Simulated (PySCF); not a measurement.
**C₅H₁₀O₄Si: single-point calculation**

- system: C₅H₁₀O₄Si
- method: HF/pcseg-1 single-point energy, gas phase (PySCF 2.14.0)

The geometry comes from this level: GFN1-xTB.

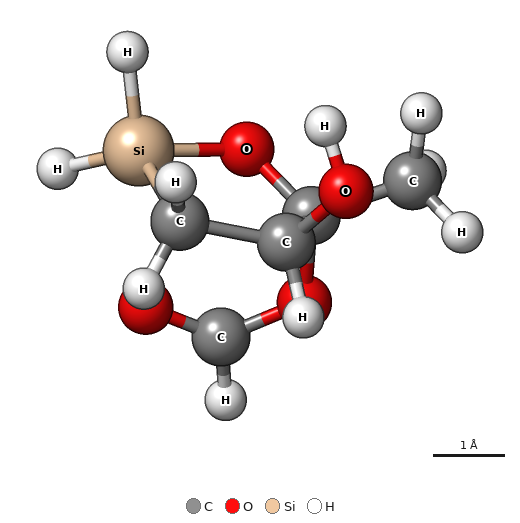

**Figure 1.** The structure (ball-and-stick view, seen at a tilt).

The input
```
{"job": {"xc": "HF", "basis": "pcseg-1", "kind": "sp"}, "charge": 0, "multiplicity": 1}
C      1.414102     1.767674    -0.070410
C      0.693614     0.427381    -0.035252
O      1.679192    -0.525765     0.485813
C      1.449258    -1.799189     0.361762
O      0.450259    -2.309655    -0.098587
O      0.300345     0.045606    -1.306985
Si    -0.999247    -0.987269    -1.433712
C     -1.631871    -0.575062     0.353523
C     -0.558627     0.393340     0.924250
O     -1.060396     1.700189     1.078478
H      2.312532     1.670006    -0.676615
H      0.760255     2.513556    -0.515619
H      1.680463     2.072678     0.939233
H      2.291535    -2.401843     0.746243
H     -1.867760    -0.264498    -2.362004
H     -0.825397    -2.283982    -2.029405
H     -2.596834    -0.055893     0.390880
H     -1.737855    -1.418771     1.042863
H     -0.216168     0.081514     1.920271
H     -1.542548     1.960661     0.282238
```

The first line tells a small driver script what to run in PySCF; the rest is the geometry in Å.

Machine: 1 CPU thread, shared host.

Command:
```bash
OMP_NUM_THREADS=1 python <driver script> task.json out
```

The program's output
```
final grid: 166520 points
cycle   1  E = -783.1449831892  dE =  2.428e+00  |g| = 1.056e+00  |ddm| = 4.464e+00
cycle   2  E = -783.3255901488  dE = -1.806e-01  |g| = 6.606e-01  |ddm| = 1.272e+00
cycle   3  E = -783.4069381501  dE = -8.135e-02  |g| = 1.042e-01  |ddm| = 5.618e-01
cycle   4  E = -783.4100535879  dE = -3.115e-03  |g| = 4.494e-02  |ddm| = 1.444e-01
cycle   5  E = -783.4105090121  dE = -4.554e-04  |g| = 9.266e-03  |ddm| = 4.788e-02
cycle   6  E = -783.4105477364  dE = -3.872e-05  |g| = 3.900e-03  |ddm| = 1.618e-02
cycle   7  E = -783.4105563028  dE = -8.566e-06  |g| = 1.478e-03  |ddm| = 7.932e-03
cycle   8  E = -783.4105580180  dE = -1.715e-06  |g| = 5.613e-04  |ddm| = 3.717e-03
cycle   9  E = -783.4105582194  dE = -2.014e-07  |g| = 1.866e-04  |ddm| = 1.334e-03
cycle  10  E = -783.4105582383  dE = -1.894e-08  |g| = 5.809e-05  |ddm| = 3.996e-04
cycle  11  E = -783.4105582400  dE = -1.726e-09  |g| = 1.826e-05  |ddm| = 1.360e-04
cycle  12  E = -783.4105582402  dE = -1.532e-10  |g| = 6.417e-06  |ddm| = 3.439e-05
converged SCF energy = -783.4105582402
```

Key numbers

| quantity | value |
| --- | --- |
| outcome | converged |
| total energy | −783.410558 hartree |
| HOMO | −11.43 eV |
| LUMO | 3.39 eV |
| dipole moment | 1.44 D |
| wall time | 6 s |
| peak memory | 0.61 GiB |

Hardware: one thread of Arm Neoverse V1. The machine was shared with other jobs.
